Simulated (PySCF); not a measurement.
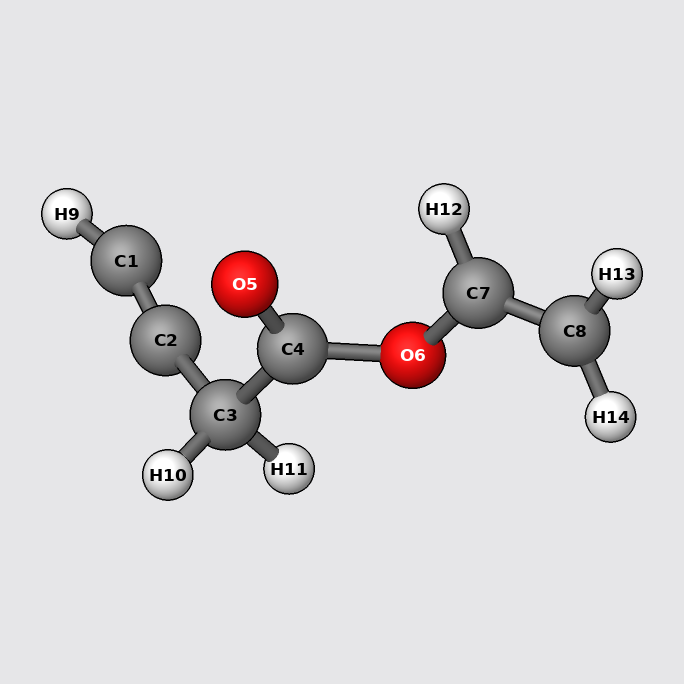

Geometry: a frame of a GFN2-xTB molecular-dynamics simulation, not a minimum. Method: GIAO PBE0/pcSseg-1 NMR shielding, non-relativistic, gas phase (PySCF 2.14.0). Principal shieldings σ11 ≤ σ22 ≤ σ33, span Ω = σ33 − σ11, skew κ = 3(σiso − σ22)/Ω.

Question. Which O atom has the most anisotropic shielding?

Answer. O5, with a span of 782 ppm.

Give the shielding tensors of the O atoms.

| atom | σ11 | σ22 | σ33 | σiso | Ω | κ |
| --- | --- | --- | --- | --- | --- | --- |
| O5 | −496.4 | −337.6 | 285.1 | −183.0 | 781.6 | 0.59 |
| O6 | −118.0 | 88.4 | 181.1 | 50.5 | 299.2 | −0.38 |

Shieldings and span in ppm.

Timing: the PBE0/pcSseg-1 NMR shielding run behind this (14 atoms in its input) took 32 s of wall time on one thread of Arm Neoverse N1, with a peak memory of 0.78 GiB. The host was shared, so the time is rough.
